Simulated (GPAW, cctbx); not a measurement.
# Spherical atoms fitted to a bonded crystal: ZrRu

ZrRu, cubic, space group Pm3̄m (No. 221), a = 3.266 Å. X-ray intensities were simulated from a density by PBE in GPAW (a 450 eV cutoff and 7 × 7 × 7 k-points), with known thermal motion and noise (60,000 counts for the strongest reflection, and 0.5 % on top), and then refined in cctbx with spherical atoms, as is usual. The goodness of fit tells how far the misfit exceeds the noise, for three ranges of the data; d is the spacing of the reflecting planes.

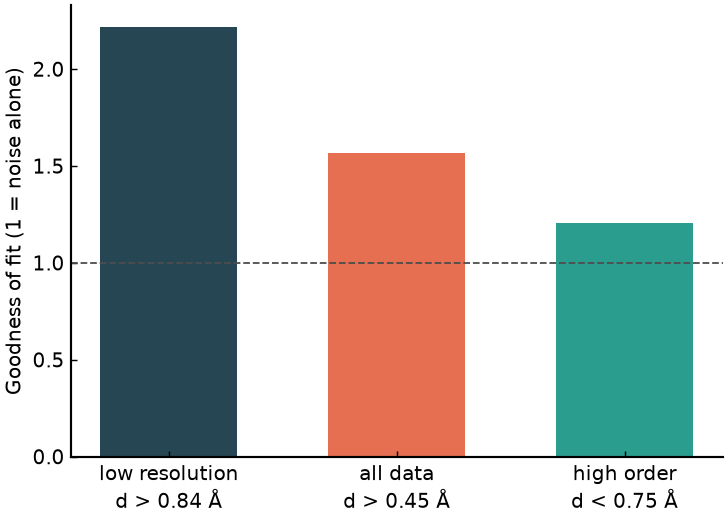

With the low-resolution data alone the goodness of fit is 2.2, with the high-order data 1.2. The shared and shifted outer electrons show at low angles; at high angles the cores do nearly all of the scattering, and they stay spherical. In all three fits the displacement parameters stay within 5 % or three standard uncertainties of the true ones.

| data | unique reflections | goodness of fit | R1 (%) |
| --- | --- | --- | --- |
| low resolution | 14 | 2.22 | 0.36 |
| all data | 63 | 1.57 | 0.34 |
| high order | 44 | 1.21 | 0.28 |

The run says nothing on whether this crystal structure is the stable one.

Measured cost of the runs behind these results (ZrRu), on shared hosts:

| program | run | level | atoms | k-mesh | cutoff | hardware | runs | wall time |
| --- | --- | --- | --- | --- | --- | --- | --- | --- |
| GPAW | SCF and density | PBE | 2 | 7×7×7 | 450 eV | 4 MPI ranks of Arm Neoverse V2 | 1 | 5 s |
| cctbx | simulated reflections | – | – | – | – | 1 thread of Arm Neoverse V2 | 1 | 0.25 s |
| cctbx | refinement | – | – | – | – | 1 thread of Arm Neoverse V2 | 3 | 0.38 to 0.4 s each |

Each time is that of one step. Some steps read the files of earlier runs, which need not all be listed here.
